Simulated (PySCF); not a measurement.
# Solver options tried on BrIrN

Aim: find out which solver settings change the answer for BrIrN.

Program: PySCF 2.14.0. Level of theory: method and basis as typed in the scripts. These are calculated values, not measurements.

5 further runs of the same task are left out: 1 for a known fault of the program, 4 that didn't finish.

### 1 The starting structure

BrIrN: 3 atoms, charge 0, spin multiplicity 2.

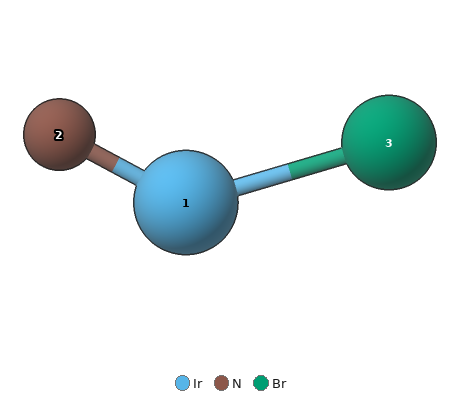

Start geometry, drawn with iridium blue, nitrogen brown, bromine teal; atoms are numbered from 1 in the order of the file.

As a file:

```xyz
3

Ir   -0.5141    0.0000   -0.3009
N    -2.0141    0.0000    0.2353
Br    1.6145    0.0000    0.6934
```

### 2 The base run

The input, input.py:

```python
from pyscf import gto, scf, mcscf, mrpt

mol = gto.M(
    atom='Ir -0.5141 0 -0.3009; N -2.0141 0 0.2353; Br 1.6145 0 0.6934',
    basis='sbkjc',
    ecp={'Ir': 'sbkjc', 'N': 'sbkjc', 'Br': 'sbkjc'},
    charge=0,
    spin=1,
    symmetry=True,
    verbose=4,
)
mf = scf.ROHF(mol)
mf.kernel()
mc = mcscf.CASSCF(mf, 4, 5)
mc.kernel()
mc.analyze()
mrpt.NEVPT(mc).kernel()
mf.dip_moment()
print('orbital energies (hartree):', mf.mo_energy[..., max(0, mol.nelec[1]-3):mol.nelec[0]+3].round(4))
```

On the command line:

```console
$ OMP_NUM_THREADS=1 python input.py
```

Its log is not repeated here.

It gives: E(SCF) = -126.670349 Eh, E(CAS) − E(SCF) = -0.06031 Eh, NEVPT2 = -0.31553 Eh, μ = 2.22 D (of the SCF density).

No search for the lowest state was made; open d or f shells can end in a higher solution.

### 3 DIIS space 4

Run 1 changes DIIS space: default → 4.

Edit input.py of step 2 so:

```diff
@@ -12,2 +12,3 @@
 mf = scf.ROHF(mol)
+mf.diis_space = 4
 mf.kernel()
```

On the command line:

```console
$ OMP_NUM_THREADS=1 python input.py
```

Output:

```text
[lines on the frontier levels of each cycle are left out]
PySCF version 2.14.0

[INPUT] verbose = 4
[INPUT] num. atoms = 3
[INPUT] num. electrons = 29
[INPUT] charge = 0
[INPUT] spin (= nelec alpha-beta = 2S) = 1
[INPUT] symmetry True subgroup None
[INPUT] Mole.unit = angstrom
[INPUT] Symbol           X                Y                Z      unit          X                Y                Z       unit  Magmom
[INPUT]  1 Ir    -0.514100000000   0.000000000000  -0.300900000000 AA   -0.971508200639   0.000000000000  -0.568618590882 Bohr   0.0
[INPUT]  2 N     -2.014100000000   0.000000000000   0.235300000000 AA   -3.806097387486   0.000000000000   0.444652557110 Bohr   0.0
[INPUT]  3 Br     1.614500000000   0.000000000000   0.693400000000 AA    3.050962828110   0.000000000000   1.310336094773 Bohr   0.0

nuclear repulsion = 60.1046182365303
point group symmetry = Cs
symmetry origin: [0.04483097 0.         0.04361933]
symmetry axis x: [ 3.37854084e-01  8.88178420e-16 -9.41198501e-01]
symmetry axis y: [0.9411985  0.         0.33785408]
symmetry axis z: [ 2.99090782e-16 -1.00000000e+00 -5.55111512e-16]
num. orbitals of irrep A' = 33
num. orbitals of irrep A" = 14
number of shells = 19
number of NR pGTOs = 89
number of NR cGTOs = 47
basis = sbkjc
ecp = {'Ir': 'sbkjc', 'N': 'sbkjc', 'Br': 'sbkjc'}

******** <class 'pyscf.scf.hf_symm.SymAdaptedROHF'> ********
method = SymAdaptedROHF
initial guess = minao
damping factor = 0
level_shift factor = 0
DIIS = <class 'pyscf.scf.diis.CDIIS'>
diis_start_cycle = 1
diis_space = 4
diis_damp = 0
SCF conv_tol = 1e-09
SCF conv_tol_grad = None
SCF max_cycles = 50
direct_scf = True
direct_scf_tol = 1e-13
num. doubly occ = 14  num. singly occ = 1
Freeze 0 electrons in irreps []
    29 free electrons in irreps A' A"
Set gradient conv threshold to 3.16228e-05
init E= -123.675419210825
cycle= 1 E= -119.385910680085  delta_E= 4.29  |g|= 4.11  |ddm|= 9.86
cycle= 2 E= -116.655608299911  delta_E= 2.73  |g|= 5.07  |ddm|= 13.9
cycle= 3 E= -124.599820695784  delta_E= -7.94  |g|= 2.32  |ddm|= 10.8
cycle= 4 E= -122.954182815465  delta_E= 1.65  |g|= 3.09  |ddm|=  5.1
cycle= 5 E= -126.004813620792  delta_E= -3.05  |g|= 0.335  |ddm|= 5.66
cycle= 6 E= -126.557679413207  delta_E= -0.553  |g|= 0.437  |ddm|=  5.3
cycle= 7 E= -126.623629712466  delta_E= -0.066  |g|= 0.264  |ddm|= 0.269
cycle= 8 E= -126.657381418901  delta_E= -0.0338  |g|= 0.132  |ddm|= 0.296
cycle= 9 E= -126.669642439826  delta_E= -0.0123  |g|= 0.0162  |ddm|= 0.269
cycle= 10 E= -126.67003431182  delta_E= -0.000392  |g|= 0.00975  |ddm|= 0.0485
cycle= 11 E= -126.670181124893  delta_E= -0.000147  |g|= 0.00668  |ddm|= 0.0265
cycle= 12 E= -126.670261695337  delta_E= -8.06e-05  |g|= 0.00389  |ddm|= 0.0166
cycle= 13 E= -126.670316386784  delta_E= -5.47e-05  |g|= 0.0028  |ddm|= 0.0181
cycle= 14 E= -126.670340037544  delta_E= -2.37e-05  |g|= 0.0013  |ddm|= 0.0137
cycle= 15 E= -126.670345310198  delta_E= -5.27e-06  |g|= 0.000948  |ddm|= 0.00545
cycle= 16 E= -126.670347787399  delta_E= -2.48e-06  |g|= 0.000563  |ddm|= 0.00397
cycle= 17 E= -126.670349040257  delta_E= -1.25e-06  |g|= 0.00034  |ddm|= 0.00472
cycle= 18 E= -126.670349003071  delta_E= 3.72e-08  |g|= 0.000338  |ddm|= 0.00144
cycle= 19 E= -126.670349236539  delta_E= -2.33e-07  |g|= 0.000152  |ddm|= 0.00225
cycle= 20 E= -126.670349281998  delta_E= -4.55e-08  |g|= 9.15e-05  |ddm|= 0.000489
cycle= 21 E= -126.670349298704  delta_E= -1.67e-08  |g|= 7.37e-05  |ddm|= 0.000295
cycle= 22 E= -126.670349311302  delta_E= -1.26e-08  |g|= 3.61e-05  |ddm|= 0.000285
cycle= 23 E= -126.670349314179  delta_E= -2.88e-09  |g|= 2.26e-05  |ddm|= 0.000273
cycle= 24 E= -126.670349315104  delta_E= -9.25e-10  |g|= 1.43e-05  |ddm|= 9.85e-05
Extra cycle  E= -126.670349315423  delta_E= -3.2e-10  |g|= 2.01e-05  |ddm|= 3.13e-05
converged SCF energy = -126.670349315423

******** <class 'pyscf.mcscf.mc1step_symm.SymAdaptedCASSCF'> ********
CAS (3e+2e, 4o), ncore = 12, nvir = 31
max_cycle_macro = 50
max_cycle_micro = 4
conv_tol = 1e-07
conv_tol_grad = None
orbital rotation max_stepsize = 0.02
orbital rotation threshold for CI restart = 0.01
augmented hessian ah_max_cycle = 30
augmented hessian ah_conv_tol = 1e-12
augmented hessian ah_linear dependence = 1e-14
augmented hessian ah_level shift = 1e-08
augmented hessian ah_start_tol = 2.5
augmented hessian ah_start_cycle = 3
augmented hessian ah_grad_trust_region = 3
kf_trust_region = 3
kf_interval = 4
ci_response_space = 4
ci_grad_trust_region = 3
with_dep4 0
natorb = False
canonicalization = True
sorting_mo_energy = False
ao2mo_level = 2
internal_rotation = False
******** <class 'pyscf.fci.direct_spin1_symm.FCISolver'> ********
max. cycles = 50
conv_tol = 1e-08
davidson only = False
linear dependence = 1e-12
level shift = 0.001
max iter space = 12
nroots = 1
pspace_size = 400
spin = None
CI wfn symmetry = None
Symmetries of active orbitals: A' A" A' A"
Active space CI wfn symmetry = A'
CASCI E = -126.671507173401  S^2 = 0.7500000
Set conv_tol_grad to 0.000316228
macro iter   1 ( 21 JK    4 micro), CASSCF E = -126.673435112648  dE = -1.92793925e-03  S^2 = 0.7500000
               |grad[o]|=0.00669  |grad[c]|=0.0104  |ddm|=0.0054  |maxRot[o]|= 0.25
macro iter   2 ( 21 JK    4 micro), CASSCF E = -126.682300942300  dE = -8.86582965e-03  S^2 = 0.7500000
               |grad[o]|=0.0135  |grad[c]|=0.0106  |ddm|=0.027  |maxRot[o]|=0.315
macro iter   3 ( 21 JK    4 micro), CASSCF E = -126.702224275518  dE = -1.99233332e-02  S^2 = 0.7500000
               |grad[o]|=0.0286  |grad[c]|=0.0112  |ddm|=0.0511  |maxRot[o]|=0.314
macro iter   4 ( 21 JK    4 micro), CASSCF E = -126.716007753259  dE = -1.37834777e-02  S^2 = 0.7500000
               |grad[o]|=0.0355  |grad[c]|=0.0117  |ddm|=0.0438  |maxRot[o]|=0.302
macro iter   5 ( 21 JK    4 micro), CASSCF E = -126.724292256930  dE = -8.28450367e-03  S^2 = 0.7500000
               |grad[o]|=0.0255  |grad[c]|=0.0219  |ddm|=0.0504  |maxRot[o]|=0.285
macro iter   6 ( 21 JK    4 micro), CASSCF E = -126.728325196846  dE = -4.03293992e-03  S^2 = 0.7500000
               |grad[o]|=0.0178  |grad[c]|=0.0216  |ddm|=0.0444  |maxRot[o]|=0.176
macro iter   7 ( 20 JK    4 micro), CASSCF E = -126.729550915923  dE = -1.22571908e-03  S^2 = 0.7500000
               |grad[o]|=0.0116  |grad[c]|=0.00807  |ddm|=0.025  |maxRot[o]|=0.144
macro iter   8 ( 20 JK    4 micro), CASSCF E = -126.729827281416  dE = -2.76365493e-04  S^2 = 0.7500000
               |grad[o]|=0.00817  |grad[c]|=0.0108  |ddm|=0.00926  |maxRot[o]|=0.141
macro iter   9 ( 21 JK    4 micro), CASSCF E = -126.730252739830  dE = -4.25458414e-04  S^2 = 0.7500000
               |grad[o]|=0.00645  |grad[c]|=0.00765  |ddm|=0.00542  |maxRot[o]|=0.0721
[... 139 lines left out ...]
pop of  0 Ir 8pz          0.00143
pop of  0 Ir 5dxy         1.01843
pop of  0 Ir 5dyz         1.77292
pop of  0 Ir 5dz^2        1.60553
pop of  0 Ir 5dxz         0.92286
pop of  0 Ir 5dx2-y2      1.42560
pop of  0 Ir 6dxy         0.06910
pop of  0 Ir 6dyz         0.11296
pop of  0 Ir 6dz^2        0.09836
pop of  0 Ir 6dxz         0.05338
pop of  0 Ir 6dx2-y2      0.05728
pop of  0 Ir 7dxy         0.02984
pop of  0 Ir 7dyz         0.03764
pop of  0 Ir 7dz^2        0.03572
pop of  0 Ir 7dxz         0.02713
pop of  0 Ir 7dx2-y2      0.03078
pop of  1 N 2s            1.75731
pop of  1 N 3s            0.04046
pop of  1 N 2px           1.11081
pop of  1 N 2py           0.92920
pop of  1 N 2pz           1.18054
pop of  1 N 3px           0.04419
pop of  1 N 3py           0.05378
pop of  1 N 3pz           0.08915
pop of  2 Br 4s           1.94388
pop of  2 Br 5s           0.01051
pop of  2 Br 4px          1.59969
pop of  2 Br 4py          1.84086
pop of  2 Br 4pz          1.81169
pop of  2 Br 5px          0.03808
pop of  2 Br 5py          0.07939
pop of  2 Br 5pz          0.07007
 ** Mulliken atomic charges  **
charge of    0Ir =      0.59961
charge of    1N =     -0.20546
charge of    2Br =     -0.39416
Mulliken spin population analysis on meta-Lowdin AOs:
 ** Mulliken pop on meta-lowdin orthogonal AOs  **
 ** Mulliken pop  **
pop of  0 Ir 5s           0.00006
pop of  0 Ir 6s           0.28799
pop of  0 Ir 7s           0.00154
pop of  0 Ir 8s           0.00251
pop of  0 Ir 5px          0.00011
pop of  0 Ir 5py         -0.00000
pop of  0 Ir 5pz          0.00000
pop of  0 Ir 6px          0.00575
pop of  0 Ir 6py         -0.00003
pop of  0 Ir 6pz          0.01433
pop of  0 Ir 7px          0.00003
pop of  0 Ir 7py         -0.00001
pop of  0 Ir 7pz          0.00991
pop of  0 Ir 8px          0.00059
pop of  0 Ir 8py         -0.00000
pop of  0 Ir 8pz          0.00025
pop of  0 Ir 5dxy        -0.01417
pop of  0 Ir 5dyz        -0.00118
pop of  0 Ir 5dz^2        0.15828
pop of  0 Ir 5dxz         0.00102
pop of  0 Ir 5dx2-y2      0.10115
pop of  0 Ir 6dxy        -0.00059
pop of  0 Ir 6dyz        -0.00005
pop of  0 Ir 6dz^2        0.00700
pop of  0 Ir 6dxz         0.00107
pop of  0 Ir 6dx2-y2      0.00226
pop of  0 Ir 7dxy        -0.00005
pop of  0 Ir 7dyz        -0.00001
pop of  0 Ir 7dz^2        0.00124
pop of  0 Ir 7dxz         0.00443
pop of  0 Ir 7dx2-y2      0.00117
pop of  1 N 2s            0.01177
pop of  1 N 3s            0.00141
pop of  1 N 2px           0.04397
pop of  1 N 2py           0.01782
pop of  1 N 2pz           0.28665
pop of  1 N 3px           0.00228
pop of  1 N 3py           0.00034
pop of  1 N 3pz           0.02956
pop of  2 Br 4s           0.00271
pop of  2 Br 5s           0.00019
pop of  2 Br 4px          0.01730
pop of  2 Br 4py         -0.00015
pop of  2 Br 4pz          0.00019
pop of  2 Br 5px          0.00125
pop of  2 Br 5py         -0.00002
pop of  2 Br 5pz          0.00012
 ** Mulliken atomic charges  **
charge of    0Ir =     16.41539
charge of    1N =      4.60619
charge of    2Br =      6.97842
spop of 0 Ir 5s         0.00006
spop of 0 Ir 6s         0.28799
spop of 0 Ir 7s         0.00154
spop of 0 Ir 8s         0.00251
spop of 0 Ir 5px        0.00011
spop of 0 Ir 5py       -0.00000
spop of 0 Ir 5pz        0.00000
spop of 0 Ir 6px        0.00575
spop of 0 Ir 6py       -0.00003
spop of 0 Ir 6pz        0.01433
spop of 0 Ir 7px        0.00003
spop of 0 Ir 7py       -0.00001
spop of 0 Ir 7pz        0.00991
spop of 0 Ir 8px        0.00059
spop of 0 Ir 8py       -0.00000
spop of 0 Ir 8pz        0.00025
spop of 0 Ir 5dxy      -0.01417
spop of 0 Ir 5dyz      -0.00118
spop of 0 Ir 5dz^2      0.15828
spop of 0 Ir 5dxz       0.00102
spop of 0 Ir 5dx2-y2    0.10115
spop of 0 Ir 6dxy      -0.00059
spop of 0 Ir 6dyz      -0.00005
spop of 0 Ir 6dz^2      0.00700
spop of 0 Ir 6dxz       0.00107
spop of 0 Ir 6dx2-y2    0.00226
spop of 0 Ir 7dxy      -0.00005
spop of 0 Ir 7dyz      -0.00001
spop of 0 Ir 7dz^2      0.00124
spop of 0 Ir 7dxz       0.00443
spop of 0 Ir 7dx2-y2    0.00117
spop of 1 N 2s          0.01177
spop of 1 N 3s          0.00141
spop of 1 N 2px         0.04397
spop of 1 N 2py         0.01782
spop of 1 N 2pz         0.28665
spop of 1 N 3px         0.00228
spop of 1 N 3py         0.00034
spop of 1 N 3pz         0.02956
spop of 2 Br 4s         0.00271
spop of 2 Br 5s         0.00019
spop of 2 Br 4px        0.01730
spop of 2 Br 4py       -0.00015
spop of 2 Br 4pz        0.00019
spop of 2 Br 5px        0.00125
spop of 2 Br 5py       -0.00002
spop of 2 Br 5pz        0.00012
Mulliken atomic spins:
spin of  0Ir =      0.58461
spin of  1N =      0.39381
spin of  2Br =      0.02158

******** <class 'pyscf.mrpt.nevpt2.NEVPT'> ********
NEVPT2 (3e+2e, 4o), ncore = 12, nvir = 31
root = 0
Natural occ [1.97096813 1.89152134 1.02662589 0.11088464]
Natural orbital (expansion on meta-Lowdin AOs) in CAS space
               #1        #2        #3        #4
0 Ir 5s          0.01006  -0.00000   0.00769  -0.00000
0 Ir 6s         -0.20383  -0.00000   0.54282   0.00000
0 Ir 7s         -0.04911   0.00000   0.03890  -0.00000
0 Ir 8s          0.00465  -0.00000  -0.05080   0.00000
0 Ir 5px         0.00378   0.00000   0.01084   0.00000
0 Ir 5py         0.00000  -0.02650   0.00000  -0.00364
0 Ir 5pz         0.00875  -0.00000   0.00038  -0.00000
0 Ir 6px         0.00838   0.00000  -0.07683  -0.00000
0 Ir 6py         0.00000   0.08789   0.00000   0.00358
0 Ir 6pz        -0.06172  -0.00000  -0.12109   0.00000
0 Ir 7px         0.02887  -0.00000   0.00318   0.00000
0 Ir 7py        -0.00000   0.05111   0.00000   0.00114
0 Ir 7pz        -0.03356   0.00000  -0.10085  -0.00000
0 Ir 8px         0.00338   0.00000   0.02465  -0.00000
0 Ir 8py        -0.00000  -0.01521   0.00000  -0.00031
0 Ir 8pz         0.00892  -0.00000   0.01600  -0.00000
0 Ir 5dxy        0.00000  -0.65032  -0.00000   0.66356
0 Ir 5dyz        0.00000   0.18640  -0.00000  -0.19471
0 Ir 5dz^2      -0.46452   0.00000   0.39550  -0.00000
0 Ir 5dxz        0.08202  -0.00000  -0.02930   0.00000
0 Ir 5dx2-y2     0.43522   0.00000  -0.31390  -0.00000
0 Ir 6dxy        0.00000  -0.16774  -0.00000   0.08337
0 Ir 6dyz        0.00000   0.04718  -0.00000  -0.02723
0 Ir 6dz^2      -0.09719   0.00000   0.08320  -0.00000
0 Ir 6dxz        0.05262  -0.00000   0.03220   0.00000
0 Ir 6dx2-y2     0.06148   0.00000  -0.04708  -0.00000
0 Ir 7dxy        0.00000  -0.08938  -0.00000   0.00402
0 Ir 7dyz        0.00000   0.03102  -0.00000  -0.00931
0 Ir 7dz^2      -0.03568  -0.00000   0.03523   0.00000
0 Ir 7dxz        0.06228   0.00000   0.06688  -0.00000
0 Ir 7dx2-y2    -0.00023   0.00000  -0.03474  -0.00000
1 N 2s          -0.22656   0.00000  -0.10407  -0.00000
1 N 3s          -0.06375   0.00000  -0.03681  -0.00000
1 N 2px          0.28935  -0.00000   0.20790  -0.00000
1 N 2py          0.00000   0.67889   0.00000   0.70367
1 N 2pz         -0.59043   0.00000  -0.53544   0.00000
1 N 3px          0.04416   0.00000   0.04800  -0.00000
1 N 3py          0.00000   0.16407   0.00000   0.07665
1 N 3pz         -0.13558  -0.00000  -0.17319   0.00000
2 Br 4s         -0.00014  -0.00000  -0.05278   0.00000
2 Br 5s         -0.00680   0.00000  -0.01410  -0.00000
2 Br 4px         0.02079  -0.00000   0.13335   0.00000
2 Br 4py        -0.00000   0.05776   0.00000  -0.11096
2 Br 4pz         0.08536  -0.00000   0.00123  -0.00000
2 Br 5px         0.01958  -0.00000   0.03581  -0.00000
2 Br 5py         0.00000   0.02479  -0.00000  -0.02493
2 Br 5pz         0.02519   0.00000  -0.01020   0.00000
<CAS-nat-orb|mo-hf>  13     7       -0.87033082
<CAS-nat-orb|mo-hf>  14     9       -0.96402261
<CAS-nat-orb|mo-hf>  15     15       0.98311998
<CAS-nat-orb|mo-hf>  16     16       0.81217781
<CAS-nat-orb|mo-hf>  16     19      -0.49899024
Sr    (-1)',   E = -0.01876591611916
Si    (+1)',   E = -0.00055754060583
Sijrs (0)  ,   E = -0.13665773458638
Sijr  (+1) ,   E = -0.01677338930924
Srsi  (-1) ,   E = -0.06432081052582
Srs   (-2) ,   E = -0.01060794262494
Sij   (+2) ,   E = -0.00245453858186
Sir   (0)' ,   E = -0.06539277537603
Nevpt2 Energy = -0.315530647729262
Dipole moment(X, Y, Z, Debye): -0.80374, -0.00000, -2.06889
orbital energies (hartree): [-0.4467 -0.4152 -0.4057 -0.2051  0.0014  0.0169  0.0769]
```

Run time: 13 s. Hardware: 1 thread of Arm Neoverse N1, shared host.

This run: E(SCF) = -126.670349 Eh (no change), 24 cycles, E(CAS) − E(SCF) = -0.06031 Eh, NEVPT2 = -0.31553 Eh, μ = 2.22 D (of the SCF density).

Natural occupations of the active orbitals: 1.97, 1.89, 1.03, 0.11. 2 lie more than 0.1 from a whole number, so several configurations matter.

(Part 1 of 2 ends here.)
